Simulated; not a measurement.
# ZrC: one candidate structure

Aim: relax ZrC from this start, CrB type (Cmcm, No. 63), and see where it ends.

Program: an electronic-structure code. Level of theory: DFT r2SCAN, scalar-relativistic, plane waves, PAW. These are calculated values, not measurements.

## 1. The structure to begin with

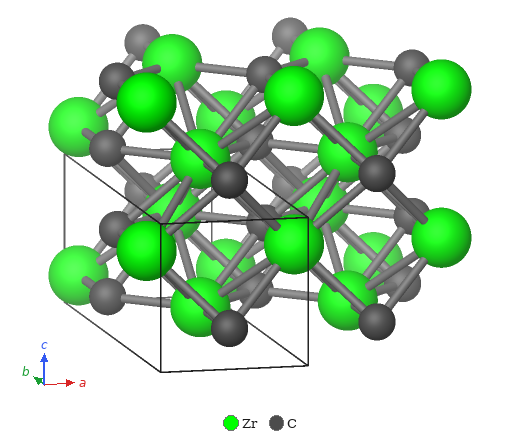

Start, viewed slightly off an axis; zirconium green, carbon dark grey. 2×1×2 cells are drawn. The cell drawn here is the conventional one.

Structure file:

```cif
data_structure
_symmetry_space_group_name_H-M 'P 1'
_symmetry_Int_Tables_number 1
_cell_length_a 4.8097
_cell_length_b 4.8097
_cell_length_c 3.3861
_cell_angle_alpha 90.000
_cell_angle_beta 90.000
_cell_angle_gamma 138.486
_cell_volume 51.92
loop_
_atom_site_label
_atom_site_type_symbol
_atom_site_fract_x
_atom_site_fract_y
_atom_site_fract_z
_atom_site_occupancy
Zr1 Zr 0.85400 0.14600 0.75000 1
Zr2 Zr 0.14600 0.85400 0.25000 1
C1 C 0.55000 0.45000 0.75000 1
C2 C 0.45000 0.55000 0.25000 1
```

## 2. A first look at the start

input.yaml

```yaml
crystal:
  lattice:
    - [1.704568458, -4.4975269111, 0.0]
    - [1.704568458, 4.4975269111, 0.0]
    - [0.0, 0.0, 3.3861022071]
  atoms:
    - { symbol: Zr, position: [0.854, 0.146, 0.75] }
    - { symbol: Zr, position: [0.146, 0.854, 0.25] }
    - { symbol: C, position: [0.55, 0.45, 0.75] }
    - { symbol: C, position: [0.45, 0.55, 0.25] }
basis:
  ecutwfc: 500
kpoints:
  mp_grid: { grid: [6, 6, 6] }
hamiltonian:
  xc: r2scan
scf:
  occupations: { method: gaussian, width: 0.1 }
  lower_state_search: "off"
output:
  forces: true
  stress: true
  eigenvalues: true
```

On the command line:

```
dft run input.yaml --threads 1 --pin off --max-ram 2560MiB --backend cpu --events-out ev --progress --plain --runs-dir out
```

What it wrote, cut to the lines that bear on the results:

```text
Warning: RAYON_NUM_THREADS=1 ignored (pool sized by the plan → 1); use --threads N
[...]
Pseudopotentials: kind: paw
Pseudopotential: Zr, paw, valence charge 12, recommended cutoff 500 eV (meta_gga), Zr.paw
Pseudopotential: C, paw, valence charge 4, recommended cutoff 500 eV (meta_gga), C.paw
Functional definition: r2SCAN
[...]
Crystal: 4 atoms, lattice volume = 51.918 Å³
Basis set: ecut = 500 eV, 1331 PW (Γ), exchange–correlation on 144×144×100 points (64 copies of the dense FFT grid, shifted against one another)
Bands: 20, of which v1, the nominal top of the filled ones, is band 16 counted from 1 (15 counted from 0)
Symmetry: 8 space group operations
Space group: Cmcm (ITA 63), of the structure as read, at distance tolerance 3.7e-5 Å
[...]
Entropy (-TS):   -0.005758 eV (-1.440 meV/atom)
Fermi energy:    15.925236 eV
[...]
--- Forces (eV/Å), atoms counted from 1 ---
  atom   1  Zr     0.00000000    -1.54560868     0.00000000
  atom   2  Zr     0.00000000     1.54560868     0.00000000
  atom   3  C      0.00000000    -0.83134844     0.00000000
  atom   4  C      0.00000000     0.83134844     0.00000000
[...]
--- Stress (GPa, compression-positive) ---
      -12.134694       0.000000       0.000000
        0.000000     -12.006504       0.000000
        0.000000       0.000000      -9.856555
  P = ⅓ Tr σ = -11.3326 GPa (-113.326 kbar)
--- Band table (eV; the first three rows and the last of 52) ---
  k-point 0: bands = ["-34.6428", "-34.3871", "-12.4981", "-12.0279", "-11.9154", "-11.6303", "-11.4947", "-11.4914", "0.8142", "6.9660", "10.6020", "11.5071", "12.2854", "12.3068", "16.0369", "16.0666", "16.6602", "16.9899", "18.4507", "19.0342"]
[...]
```

It took 4.7 s on 1 thread of Intel Xeon 6975P-C (Granite Rapids), shared host; peak memory 0.53 GiB.

Read-out: pressure -11.3 GPa, largest force 1.55 eV/Å, gap on this mesh none (metal). With stress or forces this large, a rough relaxation on a coarse mesh goes ahead of the careful one.

[end of part 1 of 3]
